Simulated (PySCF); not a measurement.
## Run report: C4H2F4O, NMR shielding calculation

C4H2F4O, computed with GIAO PBE0/pcSseg-1 NMR shielding, non-relativistic, gas phase (PySCF 2.14.0).

The geometry comes from this level: GFN2-xTB. Figures and captions count atoms from 1; the log counts them from 0 in places.

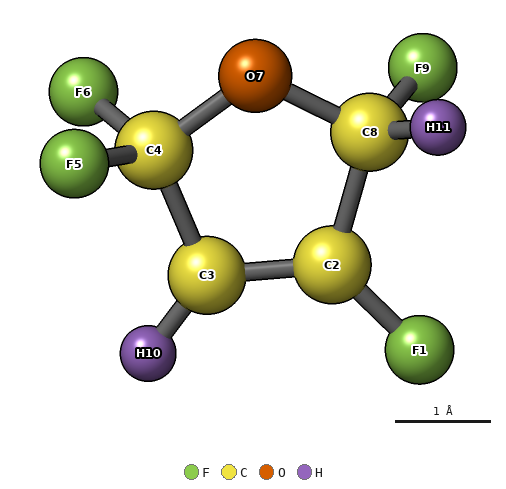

Fig. 1: The input geometry (ball-and-stick view, seen at a tilt; atoms are numbered from 1 in the order of the input). Bond lengths as drawn: C–C 1.32 to 1.52 Å, C–F 1.32 to 1.37 Å, C–H 1.07 to 1.10 Å and C–O 1.38 to 1.39 Å.

**Input**
```
{"job": {"kind": "nmr", "xc": "PBE0", "basis": "pcSseg-1"}, "charge": 0, "multiplicity": 1}
F      2.234368    -0.829856     0.480109
C      1.006144    -0.423746     0.234860
C     -0.082469    -1.143039     0.020328
C     -1.211234    -0.165253    -0.179304
F     -2.224540    -0.365755     0.689579
F     -1.778842    -0.270313    -1.399291
O     -0.695700     1.097107     0.024212
C      0.689231     1.055934     0.133989
F      1.261058     1.577893    -0.992201
H     -0.221895    -2.204619    -0.012962
H      1.029304     1.674318     0.974718
```

The first line tells a small driver script what to run in PySCF; the rest is the geometry in Å.

Run as:
```bash
OMP_NUM_THREADS=1 python <driver script> task.json out
```

**What the program printed**
```
coarse grid: 11016 points
cycle   1  E = -627.2288166795  dE =  1.803e+00  |g| = 1.079e+00  |ddm| = 3.120e+00
cycle   2  E = -627.0101355677  dE =  2.187e-01  |g| = 1.618e+00  |ddm| = 1.412e+00
cycle   3  E = -627.4233066135  dE = -4.132e-01  |g| = 8.238e-02  |ddm| = 8.916e-01
cycle   4  E = -627.4241296340  dE = -8.230e-04  |g| = 5.261e-02  |ddm| = 8.472e-02
cycle   5  E = -627.4246115064  dE = -4.819e-04  |g| = 1.123e-02  |ddm| = 3.718e-02
cycle   6  E = -627.4246298655  dE = -1.836e-05  |g| = 3.579e-03  |ddm| = 9.013e-03
cycle   7  E = -627.4246324176  dE = -2.552e-06  |g| = 6.483e-04  |ddm| = 3.040e-03
final grid: 113200 points
cycle   8  E = -627.5131590325  dE = -4.104e-05  |g| = 1.125e-02  |ddm| = 2.727e-02
cycle   9  E = -627.5131342488  dE =  2.478e-05  |g| = 1.672e-02  |ddm| = 1.550e-02
cycle  10  E = -627.5131807882  dE = -4.654e-05  |g| = 7.821e-04  |ddm| = 9.412e-03
cycle  11  E = -627.5131808777  dE = -8.945e-08  |g| = 3.713e-04  |ddm| = 8.827e-04
cycle  12  E = -627.5131809013  dE = -2.363e-08  |g| = 1.193e-04  |ddm| = 3.484e-04
cycle  13  E = -627.5131809043  dE = -3.029e-09  |g| = 2.845e-05  |ddm| = 9.778e-05
cycle  14  E = -627.5131809045  dE = -1.501e-10  |g| = 1.020e-05  |ddm| = 2.190e-05
```

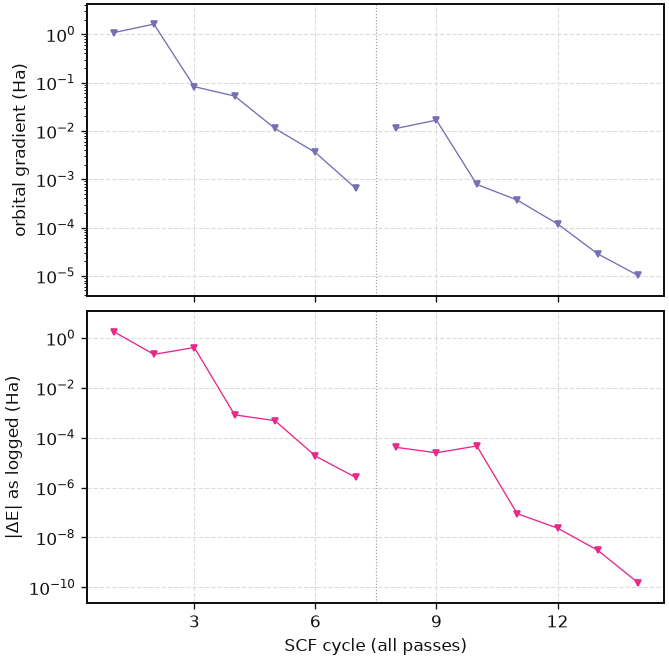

Fig. 2: Convergence of the self-consistent field: orbital gradient and size of the energy change against the SCF cycle. The dotted line marks the change from a coarse to the final integration grid. The first 7 cycles use a coarse grid, the final grid takes over at cycle 8, and the field converges after 14 cycles in all.

```
converged SCF energy = -627.5131809045

GIAO shielding tensors (ppm)
atom      isotropic    diamagn.    paramagn.     s11        s22        s33       span
  0 F      301.245     470.829    -169.584    201.983    260.806    440.947    238.963
  1 C       12.277     253.361    -241.084    -86.141     57.236     65.737    151.878
  2 C       74.811     258.931    -184.120    -16.847     94.473    146.807    163.654
  3 C       49.820     240.615    -190.794     42.920     48.723     57.818     14.898
  4 F      256.984     471.377    -214.393    163.703    272.009    335.241    171.538
  5 F      244.483     471.816    -227.333    160.432    254.011    319.004    158.572
  6 O      164.528     398.826    -234.297    122.441    150.677    220.467     98.026
  7 C       74.954     240.950    -165.996     52.290     79.169     93.402     41.112
  8 F      313.564     470.614    -157.051    226.425    351.032    363.234    136.808
  9 H       25.920      29.883      -3.963     24.297     25.349     28.115      3.817
 10 H       25.255      27.067      -1.812     21.733     24.949     29.083      7.350
```

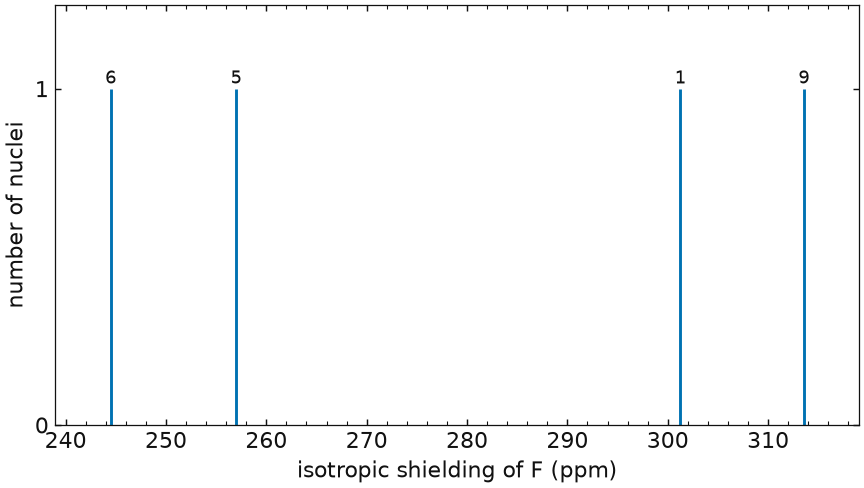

Fig. 3: Isotropic shieldings of the fluorine nuclei in this fixed geometry, labelled by atom number; shielding grows to the right, so chemical shift grows to the left. The least shielded is F6 (244.5 ppm), the most shielded F9 (313.6 ppm).

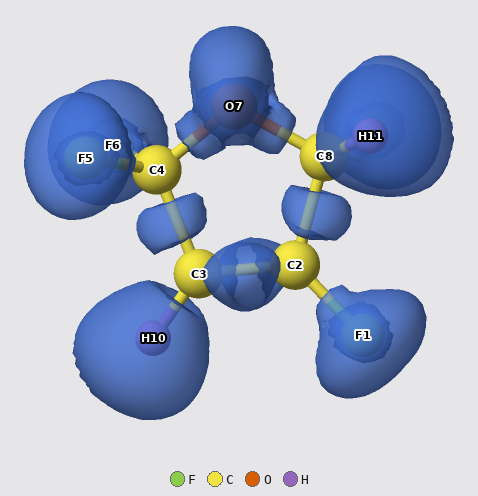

Fig. 4: Isosurface of the electron localisation function at 0.75 (blue), seen face on. Core shells and regions of very low density are left out. C–C (1.32 Å): the ELF peaks at about 0.90 between the atoms; a double or triple bond.

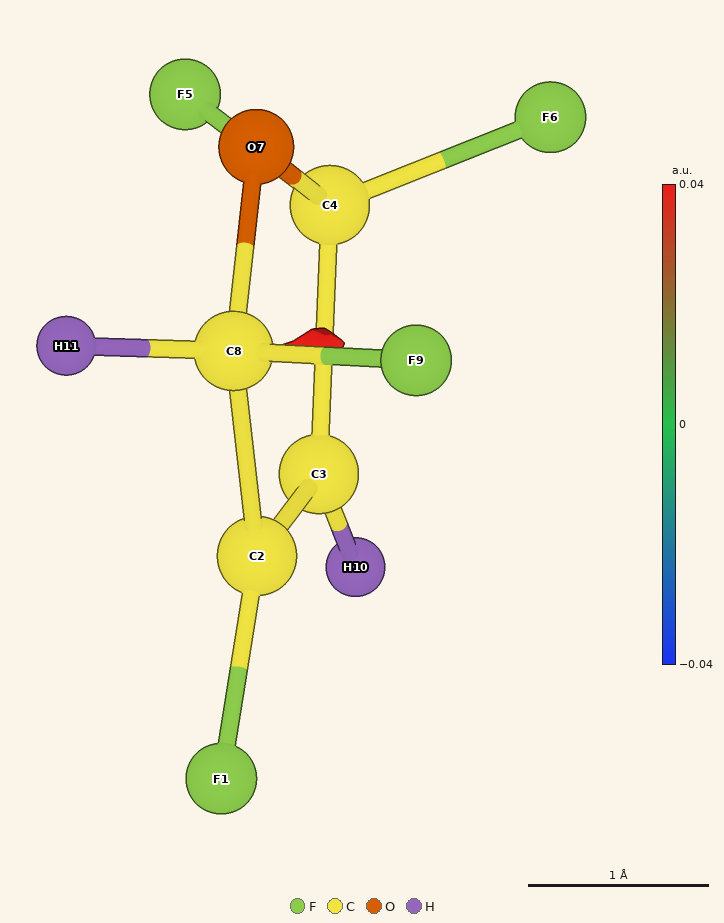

Fig. 5: Non-covalent interaction (NCI) plot: the surface where the reduced density gradient is 0.4, for densities under 0.05 a.u., coloured by sign(λ₂)ρ; seen at an oblique angle.

**Results in brief**

```csv
quantity,value
outcome,converged
total energy,−627.513181 hartree
HOMO,−8.93 eV
LUMO,−1.17 eV
dipole moment,2.40 D
"isotropic shielding, F",244.5 to 313.6 ppm
"isotropic shielding, C",12.3 to 75.0 ppm
"isotropic shielding, O",164.5 ppm
"isotropic shielding, H",25.3 to 25.9 ppm
hardware,"1 CPU thread, shared host"
wall time,21 s
peak memory,0.73 GiB
```

Hardware used: one thread of Arm Neoverse V2. The machine was shared with other jobs.
